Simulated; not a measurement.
# ZrPbO3 (model cell, started as cubic perovskite with Zr in the octahedra): following an unstable mode, part 2 of 2

Aim: this structure of ZrPbO3 (model cell, started as cubic perovskite with Zr in the octahedra) is to be tested for unstable modes, and one is followed downhill.

DFT LDA, scalar-relativistic, plane waves, PAW; PAW set soft_1.

So far, highest frequency on the path or at a solved wavevector (cm⁻¹): step 2 (response at finite wavevector) 858. Also lowest frequency on the path (cm⁻¹): step 2 -193.

## 4. The mode frozen in, largest atomic shift 0.45 Å

The atoms are moved along the unstable eigenvector, the largest shift by 0.45 Å, with the cell fixed.

The input, input.yaml:

```yaml
crystal:
  lattice:
    - [4.108431557, 4.108431557, 0.0]
    - [4.108431557, 0.0, 4.108431557]
    - [4.108431557, 0.0, -4.108431557]
  atoms:
    - { symbol: Pb, position: [0.0, 0.0, 0.0] }
    - { symbol: Pb, position: [0.0, 0.5, 0.5] }
    - { symbol: Zr, position: [0.5, 0.25, 0.75] }
    - { symbol: Zr, position: [0.5, 0.75, 0.25] }
    - { symbol: O, position: [0.5774500067, -0.0774500067, -0.0774500067] }
    - { symbol: O, position: [0.4225499933, 0.5774500067, 0.5774500067] }
    - { symbol: O, position: [0.0, 0.4612749967, 0.0387250033] }
    - { symbol: O, position: [0.0, 0.0387250033, 0.4612749967] }
    - { symbol: O, position: [0.5, 0.0387250033, 0.4612749967] }
    - { symbol: O, position: [0.5, 0.4612749967, 0.0387250033] }
kpoints:
  mp_grid: { grid: [8, 8, 8] }
hamiltonian:
  xc: lda
  pseudopotentials: { kind: paw, paw: { folder: soft_1 }, xc_functional: pbe }
scf:
  occupations: { method: gaussian, width: 0.02 }
output:
  forces: true
  stress: true
  eigenvalues: true
```

Command:

```console
$ dft run input.yaml --threads 4 --pin off --max-ram 16384MiB --backend cpu --events-out ev --progress --plain --runs-dir out
```

Numbers of over 12 decimals in the logs are rounded to 6 here.

What it wrote:

```text
[...]
Crystal: 10 atoms, lattice volume = 138.694 Å³
Basis set: ecut = 420 eV, 2733 PW (Γ)
Bands: 54, of which v1, the nominal top of the filled ones, is band 44 counted from 1 (43 counted from 0)
Symmetry: 8 space group operations
[...]
k-points: 95 of 512
[...]
k-point 0: bands = [... 40 lower, 9.2817, 9.3803, 9.4919, 9.5102, 13.3288, 13.4480, 13.4811, 15.7435, ... 4 higher]
  k-point 1: bands = [... 40 lower, 9.1866, 9.3756, 9.4671, 9.6515, 13.4670, 13.5898, 13.6201, 15.4722, ... 4 higher]
  k-point 2: bands = [... 40 lower, 9.0061, 9.3097, 9.3638, 9.7152, 13.7605, 13.8837, 13.9872, 14.7729, ... 4 higher]
  k-point 94: bands = [... 40 lower, 8.9471, 8.9471, 9.5860, 9.5860, 13.8639, 13.8639, 14.1130, 14.1130, ... 4 higher]
[key lines of the parts left out:]
SCF converged after 8 iterations
Free energy (F): -34704.963046 eV
Fermi energy:    11.197269 eV
P = ⅓ Tr σ = -2.8700 GPa (-28.700 kbar)
```

Elapsed: 12 s, on 4 threads of Arm Neoverse V1, shared host; peak memory 0.8 GiB; 45 s of CPU time.

Numbers from this step:

* pressure: -2.870 GPa
* gap on the k-mesh: 2.127 eV
* energy from the undistorted cell: -44.78 meV/atom

The energy, extrapolated to zero smearing, is -44.78 meV/atom against the undistorted cell.

The run ends at a pressure of -2.87 GPa, with forces up to 0.31 eV/Å.

## 5. Energy along the mode, all amplitudes (two of the runs are shown above)

An imaginary frequency means negative curvature, so the energy should fall and then rise again as anharmonic terms take over.

Numbers from this step:

- depth at the lowest point sampled: 44.78 meV/atom
- largest atomic shift at that point: 0.45 Å

The energy from the parent by largest atomic shift:

| largest atomic shift (Å) | energy from the parent (meV/atom) |
| --- | --- |
| 0.000 | 0 |
| 0.040 | -0.698 |
| 0.080 | -2.75 |
| 0.140 | -8.12 |
| 0.220 | -18.4 |
| 0.320 | -32.9 |
| 0.450 | -44.8 |
| 0.600 | -28.1 |

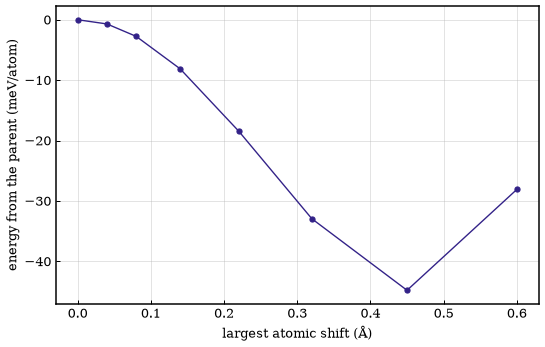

Energy from the parent against largest atomic shift.

Displacement at unit largest shift by atom:

| atom | x (Å) | y (Å) | z (Å) | size |
| --- | --- | --- | --- | --- |
| Pb1 | 0.000 | 0.000 | 0.000 | 0.000 |
| Pb2 | 0.000 | 0.000 | 0.000 | 0.000 |
| Zr3 | 0.000 | 0.000 | 0.000 | 0.000 |
| Zr4 | 0.000 | 0.000 | 0.000 | 0.000 |
| O5 | -0.707 | 0.707 | 0.000 | 1.000 |
| O6 | 0.707 | -0.707 | 0.000 | 1.000 |
| O7 | 0.000 | 0.000 | -0.707 | 0.707 |
| O8 | 0.000 | 0.000 | 0.707 | 0.707 |
| O9 | 0.000 | 0.000 | 0.707 | 0.707 |
| O10 | 0.000 | 0.000 | -0.707 | 0.707 |

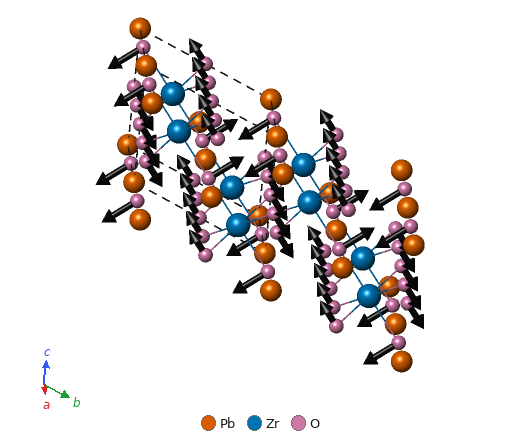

Displacement at unit largest shift as arrows, the longest 1.000 Å. 2×2×1 cells are drawn. Some periodic images of atoms are drawn too.

The lowest of the steps tried is at 0.45 Å, 44.8 meV/atom below the parent; the bottom of the well need not coincide with a step.

## 6. Relaxation from the frozen mode

Starting from the lowest point found, all atoms and the cell are let go, so that strain and other modes of the same symmetry can join in.

Changes to input.yaml since step 4:

```diff
@@ -22,3 +22,3 @@
 scf:
-  occupations: { method: gaussian, width: 0.02 }
+  occupations: { method: fixed }
 output:
@@ -27 +27,6 @@
   eigenvalues: true
+relax:
+  adjacent_minimum: "off"
+  f_tol: 0.002
+  max_steps: 120
+  cell: { stress_tol: 0.03 }
```

What it wrote:

```text
[...]
Crystal: 10 atoms, lattice volume = 138.694 Å³
Basis set: ecut = 420 eV, 2733 PW (Γ)
Bands: 54, of which v1, the nominal top of the filled ones, is band 44 counted from 1 (43 counted from 0)
Symmetry: 8 space group operations
[...]
k-points: 95 of 512
[...]
SCF iter   1: F=—  HF=-34707.225179 eV  |F-HF|=—  |Δ(HF+E_count)|=         —  Δρ=5.29e-2  dr2=6.44e0  ethr=3.10e-3  ⟨swp⟩=4.9  Hψ=16379  notcnv=0  defer=682
[...]
SCF iter   9: F=-34704.963046 eV  HF=-34704.963046 eV  |F-HF|=4.25e-9  |Δ(HF+E_count)|=   4.80e-8  Δρ=2.50e-6  dr2=1.41e-8  ethr=1.14e-10  ⟨swp⟩=13.0  Hψ=29436  notcnv=0
SCF 1 converged in 9 iterations: F = -34704.963046 eV  dr2 = 1.41e-8
[...]
relax step   1: F+E_penalty+E_count = -34704.96304570 eV  Δ(F+E_penalty+E_count) = +0.000e0 eV  max|allowed force component| = 2.210e-1 eV/Å  Δτ_max = 0.0000 Å  P = -2.870 GPa  Ω = 138.694 Å³  (9 SCF iters, dr2 threshold 1.00e-7 eV, accepted)
Crystal: 10 atoms, lattice volume = 134.336 Å³
Basis set: ecut = 420 eV, 2669 PW (Γ)
[...]
iter 1 solved again at ethr=4.31e-5 eV; its pass at ethr=3.10e-3 eV (dr2=3.79e-2 eV) is discarded
[...]
SCF iter   7: F=-34705.022805 eV  HF=-34705.022805 eV  |F-HF|=2.70e-8  |Δ(HF+E_count)|=   1.88e-7  Δρ=8.51e-6  dr2=1.19e-7  ethr=1.14e-9  ⟨swp⟩=14.3  Hψ=32037  notcnv=0
SCF 2 converged in 7 iterations: F = -34705.022805 eV  dr2 = 1.19e-7
relax step   2: F+E_penalty+E_count = -34705.02280531 eV  Δ(F+E_penalty+E_count) = -5.976e-2 eV  max|allowed force component| = 2.463e-1 eV/Å  Δτ_max = 0.1002 Å  P = +2.552 GPa  Ω = 134.336 Å³  energy of the carried Pulay correction = +1.206e-2 eV  (7 SCF iters, dr2 threshold 1.00e-6 eV, accepted)
Crystal: 10 atoms, lattice volume = 135.278 Å³
Basis set: ecut = 420 eV, 2689 PW (Γ)
[...]
SCF iter   6: F=-34705.052501 eV  HF=-34705.052501 eV  |F-HF|=4.16e-8  |Δ(HF+E_count)|=   1.32e-6  Δρ=1.21e-5  dr2=1.66e-7  ethr=1.14e-9  ⟨swp⟩=12.3  Hψ=33767  notcnv=0
SCF 3 converged in 6 iterations: F = -34705.052501 eV  dr2 = 1.66e-7
[...]
relax step   3: F+E_penalty+E_count = -34705.05250141 eV  Δ(F+E_penalty+E_count) = -2.970e-2 eV  max|allowed force component| = 8.750e-2 eV/Å  Δτ_max = 0.0340 Å  P = +1.093 GPa  Ω = 135.278 Å³  energy of the carried Pulay correction = +9.423e-3 eV  (6 SCF iters, dr2 threshold 1.00e-6 eV, accepted)
[...]
relax step   4: F+E_penalty+E_count = -34705.06122080 eV  Δ(F+E_penalty+E_count) = -8.719e-3 eV  max|allowed force component| = 4.749e-2 eV/Å  Δτ_max = 0.0180 Å  P = +0.272 GPa  Ω = 135.865 Å³  energy of the carried Pulay correction = +7.786e-3 eV  (6 SCF iters, dr2 threshold 1.00e-6 eV, accepted)
[...]
relax step   5: F+E_penalty+E_count = -34705.06469652 eV  Δ(F+E_penalty+E_count) = -3.476e-3 eV  max|allowed force component| = 8.969e-3 eV/Å  Δτ_max = 0.0188 Å  P = +0.251 GPa  Ω = 135.881 Å³  energy of the carried Pulay correction = +7.742e-3 eV  (6 SCF iters, dr2 threshold 1.00e-6 eV, accepted)
[...]
relax step   6: F+E_penalty+E_count = -34705.06460002 eV  Δ(F+E_penalty+E_count) = +9.650e-5 eV  max|allowed force component| = 6.351e-4 eV/Å  Δτ_max = 0.0019 Å  P = +0.002 GPa  Ω = 136.074 Å³  energy of the carried Pulay correction = +7.206e-3 eV  (5 SCF iters, dr2 threshold 7.26e-7 eV, accepted)
[...]
relax step   7: F+E_penalty+E_count = -34705.05826721 eV  Δ(F+E_penalty+E_count) = +6.333e-3 eV  max|allowed force component| = 4.950e-4 eV/Å  Δτ_max = 0.0000 Å  P = -0.082 GPa  Ω = 136.074 Å³  stress off target by 1.34e-1 GPa  SCF on the basis re-selected at this cell (its energy is not comparable with the rows above)  (7 SCF iters)
[...]
relax step   8: F+E_penalty+E_count = -34705.05847160 eV  Δ(F+E_penalty+E_count) = -2.044e-4 eV  max|allowed force component| = 1.143e-4 eV/Å  Δτ_max = 0.0005 Å  P = -0.002 GPa  Ω = 136.010 Å³  energy of the carried Pulay correction = +1.779e-4 eV  (5 SCF iters, dr2 threshold 4.47e-8 eV, accepted)
[...]
SCF iter   5: F=-34705.058322 eV  HF=-34705.058322 eV  |F-HF|=7.28e-12  |Δ(HF+E_count)|=  2.91e-11  Δρ=1.31e-7  dr2=1.74e-11  ethr=1.00e-12  ⟨swp⟩=11.7  Hψ=26536  notcnv=0
SCF 9 converged in 5 iterations: F = -34705.058322 eV  dr2 = 1.74e-11
relax step   9: F+E_penalty+E_count = -34705.05832228 eV  Δ(F+E_penalty+E_count) = +1.493e-4 eV  max|allowed force component| = 1.102e-4 eV/Å  Δτ_max = 0.0000 Å  P = -0.003 GPa  Ω = 136.010 Å³  stress off target by 6.57e-3 GPa  SCF on the basis re-selected at this cell (its energy is not comparable with the rows above)  (5 SCF iters)
[...]
SCF converged after 5 iterations
Free energy (F): -34705.058322 eV
[...]
Internal energy: -34705.058322 eV  (E = F + TS)
E sigma→0 (E₀):  -34705.058322 eV
Fermi energy:    10.557251 eV
[...]
--- Forces (eV/Å), atoms counted from 1 ---
  atom   1  Pb    -0.00003568     0.00003568     0.00000000
  atom   2  Pb     0.00003568    -0.00003568     0.00000000
  atom   3  Zr    -0.00000000     0.00000000     0.00000000
  atom   4  Zr    -0.00000000     0.00000000    -0.00000000
  atom   5  O     -0.00010617     0.00010617     0.00000000
  atom   6  O      0.00010617    -0.00010617     0.00000000
  atom   7  O      0.00000000    -0.00000000    -0.00011021
  atom   8  O      0.00000000     0.00000000     0.00011021
  atom   9  O      0.00000000     0.00000000     0.00011021
  atom  10  O      0.00000000    -0.00000000    -0.00011021
  max |Σ_I F_I| component: 4.34e-19 eV/Å
--- Stress (GPa, compression-positive) ---
       -0.003244      -0.003326       0.000000
       -0.003326      -0.003244      -0.000000
        0.000000      -0.000000      -0.003855
  P = ⅓ Tr σ = -0.0034 GPa (-0.034 kbar)
--- Band table (eV; the first three rows and the last of 95) ---
  k-point 0: bands = [... 40 lower, 9.5791, 9.5995, 9.7323, 9.8268, 13.5488, 13.8158, 13.8441, 16.2092, ... 6 higher]
  k-point 1: bands = [... 40 lower, 9.5641, 9.5969, 9.6140, 9.9957, 13.6752, 13.9639, 13.9793, 15.9626, ... 6 higher]
  k-point 2: bands = [... 40 lower, 9.4061, 9.4717, 9.5697, 10.0983, 13.9556, 14.2750, 14.3340, 15.2143, ... 6 higher]
  k-point 94: bands = [... 40 lower, 9.1398, 9.1398, 9.9906, 9.9906, 14.3701, 14.3701, 14.5801, 14.5801, ... 6 higher]
--- Relaxed structure (7 steps of the walk, 7 accepted, 2 SCFs on fresh bases) ---
  F+E_penalty+E_count = -34705.05832228 eV   max|allowed force component| = 1.102e-4 eV/Å   (the final SCF, on the basis selected at the relaxed cell)
  cell:  # Å, volume = 136.0101 Å³
    - [4.080988, 4.080988, 0.0]
    - [4.101346, -0.020358, 4.042958]
    - [4.101346, -0.020358, -4.042958]
  atoms:
    - { symbol: Pb, position: [-0.017905, 0.017905, 0.017905] }
    - { symbol: Pb, position: [0.017905, 0.482095, 0.482095] }
    - { symbol: Zr, position: [0.500000, 0.250000, 0.750000] }
    - { symbol: Zr, position: [0.500000, 0.750000, 0.250000] }
    - { symbol: O, position: [0.579877, -0.079877, -0.079877] }
    - { symbol: O, position: [0.420123, 0.579877, 0.579877] }
    - { symbol: O, position: [-4.336808689942018e-19, 0.452362, 0.047638] }
    - { symbol: O, position: [-4.336808689942018e-19, 0.047638, 0.452362] }
    - { symbol: O, position: [0.500000, 0.047638, 0.452362] }
    - { symbol: O, position: [0.500000, 0.452362, 0.047638] }
```

Elapsed: 1.8 min, on 4 threads; peak memory 0.83 GiB; 7.2 min of CPU time.

Relaxation path:

| step | energy less that of the first step (eV) | largest force component (eV/Å) | pressure (GPa) | volume (Å³) |
| --- | --- | --- | --- | --- |
| 1 | 0.0000 | 0.2210 | -2.87 | 138.69 |
| 2 | -0.0598 | 0.2463 | 2.55 | 134.34 |
| 3 | -0.0895 | 0.0875 | 1.09 | 135.28 |
| 4 | -0.0982 | 0.0475 | 0.27 | 135.87 |
| 5 | -0.1017 | 0.0090 | 0.25 | 135.88 |
| 6 | -0.1016 | 0.0006 | 0.00 | 136.07 |
| 7* | -0.0952 | 0.0005 | -0.08 | 136.07 |
| 8 | -0.0954 | 0.0001 | 0.00 | 136.01 |
| 9* | -0.0953 | 0.0001 | 0.00 | 136.01 |

Relaxation steps marked * repeat the geometry before them on a plane-wave basis chosen anew for their cell, so energy and pressure can jump there.

Forces are held to the 8 operations that the run works with; a distortion that breaks them can't arise in this run.

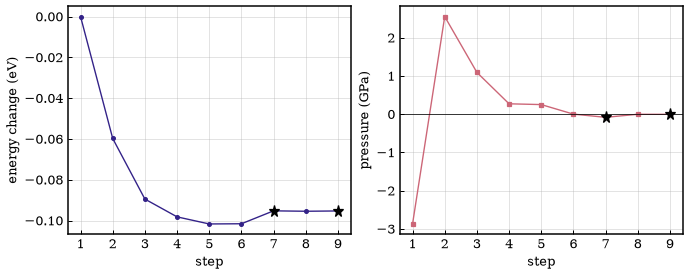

Energy and pressure along the relaxation. Stars mark steps on a basis chosen anew.

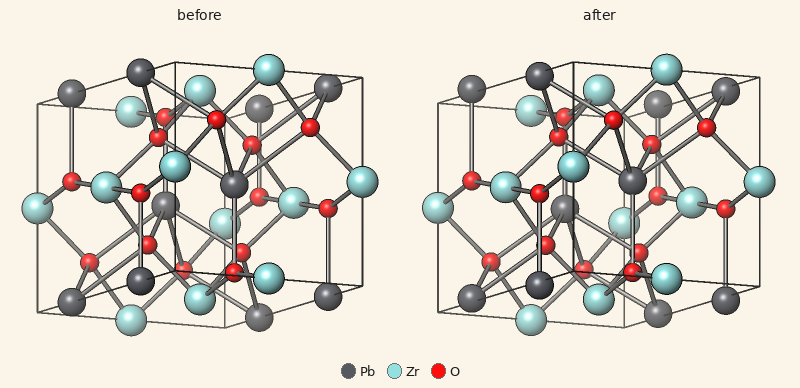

Before and after, at one scale.

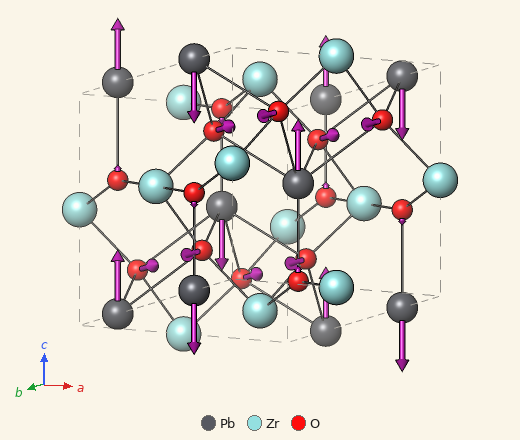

Displacements in the relaxation, exaggerated, measured against the changing cell; the longest in the cell stands for 0.10 Å. Some periodic images of atoms are drawn too.

| conventional cell, symmetrised | before | after | change |
| --- | --- | --- | --- |
| a (Å) | 5.810 | 5.771 | -0.7 % |
| b (Å) | 8.217 | 8.086 | -1.6 % |
| c (Å) | 5.810 | 5.829 | +0.3 % |
| volume (Å³/atom) | 13.87 | 13.60 | -1.9 % |

The atoms that moved most (Å, as changes of fractional coordinates times the final cell):

| atom | dx | dy | dz | length |
| --- | --- | --- | --- | --- |
| Pb2 | -0.074 | 0.074 | 0.000 | 0.104 |
| Pb1 | 0.074 | -0.074 | 0.000 | 0.104 |
| O8 | 0.000 | 0.000 | 0.072 | 0.072 |
| O9 | 0.000 | 0.000 | 0.072 | 0.072 |
| O10 | 0.000 | 0.000 | -0.072 | 0.072 |
| O7 | 0.000 | 0.000 | -0.072 | 0.072 |
| O6 | 0.010 | -0.010 | 0.000 | 0.014 |
| O5 | -0.010 | 0.010 | 0.000 | 0.014 |

Numbers from this step:

- pressure: -0.003448 GPa
- gap on the k-mesh: 2.014 eV
- volume per atom: 13.60 Å³

The distorted start has space group Imma; the relaxation ends in Imma.

## 7. The new phase in its own primitive cell

The relaxed structure is symmetrised, reduced to its primitive cell and relaxed tightly, as its phonons need.

input.yaml, the sections that differ from step 6:

```yaml
crystal:
  lattice:
    - [-2.8856942454, 4.0429581329, 2.9144843825]
    - [2.8856942454, -4.0429581329, 2.9144843825]
    - [2.8856942454, 4.0429581329, -2.9144843825]
  atoms:
    - { symbol: Pb, position: [0.7679049149, 0.0179049149, 0.75] }
    - { symbol: Pb, position: [0.2320950851, 0.9820950851, 0.25] }
    - { symbol: Zr, position: [0.5, 0.5, 0.0] }
    - { symbol: Zr, position: [0.0, 0.5, 0.5] }
    - { symbol: O, position: [0.6701229466, 0.4201229466, 0.25] }
    - { symbol: O, position: [0.3298770534, 0.5798770534, 0.75] }
    - { symbol: O, position: [0.7976377247, 0.0, 0.2976377247] }
    - { symbol: O, position: [0.2023622753, 0.0, 0.7023622753] }
    - { symbol: O, position: [0.2023622753, 0.5, 0.2023622753] }
    - { symbol: O, position: [0.7976377247, 0.5, 0.7976377247] }
relax:
  adjacent_minimum: "off"
  f_tol: 0.001
  max_steps: 60
  cell: { stress_tol: 0.01 }
# kpoints, hamiltonian, scf, output: as in step 6
```

What it wrote:

```text
[...]
Crystal: 10 atoms, lattice volume = 136.010 Å³
Basis set: ecut = 420 eV, 2681 PW (Γ)
Bands: 54, of which v1, the nominal top of the filled ones, is band 44 counted from 1 (43 counted from 0)
Symmetry: 8 space group operations
[...]
k-points: 95 of 512
[...]
- { symbol: Zr, position: [0.5, 0.5, 0.0] }
    - { symbol: Zr, position: [0.0, 0.5, 0.5] }
    - { symbol: O, position: [0.6701229466, 0.4201229466, 0.250000] }
    - { symbol: O, position: [0.329877, 0.5798770534, 0.75] }
    - { symbol: O, position: [0.797638, 5.551115123125783e-17, 0.297638] }
    - { symbol: O, position: [0.202362, 5.551115123125783e-17, 0.702362] }
    - { symbol: O, position: [0.202362, 0.500000, 0.2023622753] }
    - { symbol: O, position: [0.797638, 0.500000, 0.797638] }
[key lines of the parts left out:]
SCF converged after 7 iterations
Free energy (F): -34705.058322 eV
Fermi energy:    10.557251 eV
P = ⅓ Tr σ = -0.0034 GPa (-0.034 kbar)
```

Elapsed: 27 s, on 4 threads; peak memory 0.81 GiB.

Little changed from the start: no atom moved by 0.005 Å and no cell edge by 0.1 %.

This step gave:

```
direct gap on mesh : 2.155 eV
```

The largest force component left is 0.15 meV/Å and the pressure is -0.003 GPa, within the tolerances set. The cell now holds 13.60 Å³/atom.

## 8. What came out

* unstable mode of the parent: q = (-0.5, -0.5, -0.5), 193i cm⁻¹
* depth at the lowest point sampled: 44.8 meV/atom
* largest atomic shift at that point: 0.45 Å
* space group reached (within 0.01 Å): Imma
* energy gained over the parent (first relaxation, on the mesh of the frozen mode): 54.3 meV/atom
* volume per atom, phase reached: 13.6 Å³
* gap on the k-mesh, phase reached: 2.01 eV

**Reading.** Along this mode the structure falls into Imma, 54.3 meV/atom below the parent. At the parent's cell the well is 44.78 meV/atom deep on the steps tried, with its lowest point at a shift of 0.45 Å. Relaxing atoms and cell changes the gain by +9.53 meV/atom against the lowest step (energies at zero smearing). The modes of the phase reached were not computed on this path. Of the 4 patterns followed to their end from this parent, this one reaches the lowest energy. Each path keeps the symmetry of its pattern, so a lower phase may lie along a pattern not tried. Spin-orbit coupling is left out, which can matter for the heavy elements here. The PAW files were made for PBE and serve the other functionals too. The starting cell was built on a prototype and not taken from a measurement, so the phase need not exist.

[Logs are printed without paths, hosts, clocks, repeated set-up lines and the standing remarks that a program may print on its own settings, such as how far it seeks lower states.]

[Hosts, paths, dates, database ids (printed as entryN), source tags and the programs' standing remarks are cut or masked in the printed files.]
